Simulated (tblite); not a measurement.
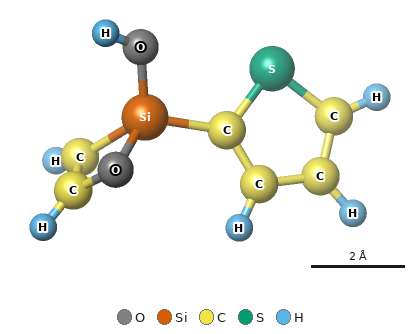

**Figure 1.** The structure as given in the input (ball-and-stick view, seen at an oblique angle). Bond lengths as drawn: C–C 1.33 to 1.41 Å, C–H 1.07 to 1.08 Å, C–O 1.38 Å, C–S 1.72 to 1.73 Å, C–Si 1.86 to 1.89 Å, H–O 0.95 Å and O–Si 1.62 to 1.71 Å.

**Frequency calculation, with input and output: C₆H₆O₂SSi**

- system: C₆H₆O₂SSi
- method: GFN2-xTB harmonic vibrations, gas phase (tblite 0.8.0)

It belongs to a series of runs on one base structure; here: H on Si replaced by 2-thienyl.

**Log**
```
mode    cm-1     km/mol
  1      18.8      0.28
  2      72.0      0.25
  3      91.8      0.65
  4     148.2      3.48
  5     167.1     12.74
  6     216.6     15.61
  7     244.7      2.15
  8     299.6    125.28
  9     338.5      5.12
 10     428.5      7.27
 11     445.6     81.89
 12     534.0      2.22
 13     571.4     82.38
 14     610.1     23.62
 15     669.4     35.72
 16     735.9     24.49
 17     737.1      5.17
 18     747.0     15.32
 19     805.2    198.08
 20     819.7      4.03
 21     845.4     49.34
 22     847.0     11.71
 23     851.1     10.11
 24     851.6     11.68
 25     930.7    226.41
 26    1014.5    101.85
 27    1053.3    114.51
 28    1072.1     39.59
 29    1074.9      4.44
 30    1108.3     26.14
 31    1184.4      7.81
 32    1209.2     36.91
 33    1333.8      4.33
 34    1439.0     47.97
 35    1539.8     29.77
 36    1593.5     76.88
 37    3100.8     52.94
 38    3124.6     13.25
 39    3135.1     22.45
 40    3157.4     39.44
 41    3162.1      7.32
 42    3644.0     40.90
```

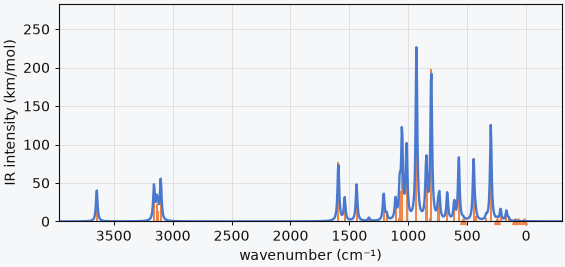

**Figure 2.** Harmonic infrared spectrum, unscaled: sticks (degenerate modes added up, dark ones marked on the axis) with a Lorentzian envelope of 16 cm⁻¹ full width, scaled to the tallest stick. 42 modes from 19 to 3644 cm⁻¹, none imaginary. The strongest line is at 931 cm⁻¹ (226 km/mol).

This output came from the following input.

**The input**
```
{"job": {"kind": "ir", "xc": "GFN2-xTB", "basis": "xTB"}, "charge": 0, "multiplicity": 1}
O     -0.671348     2.525168     0.142716
Si    -0.918323     0.948499    -0.131017
C      0.709565     0.106146     0.162504
C      0.962366    -1.188870     0.514077
C      2.336147    -1.483379     0.619251
C      3.115905    -0.407161     0.334874
S      2.185271     0.979959    -0.060484
C     -2.147419     0.299729    -1.417945
C     -2.884365    -0.078613    -0.375744
O     -2.228039     0.312068     0.772673
H     -1.405452     3.123268     0.266481
H      0.179634    -1.902106     0.699373
H      2.723151    -2.448227     0.894514
H      4.186043    -0.344584     0.337491
H     -2.323484     0.149114    -2.463165
H     -3.827248    -0.582068    -0.253666
```

The first line tells a small driver script what to run in tblite; the rest is the geometry in Å.

Command:
```bash
OMP_NUM_THREADS=1 python <driver script> task.json out
```

**Results in brief**

```json
{"quantity": "outcome", "value": "converged"}
{"quantity": "total energy", "value": "−789.2378 eV"}
{"quantity": "zero-point energy", "value": "65.7230 kcal/mol"}
{"quantity": "hardware", "value": "1 CPU thread, shared host"}
{"quantity": "wall time", "value": "1.3 s"}
{"quantity": "peak memory", "value": "0.18 GiB"}
```

Hardware used: one thread of Arm Neoverse N1. The machine was shared with other jobs.
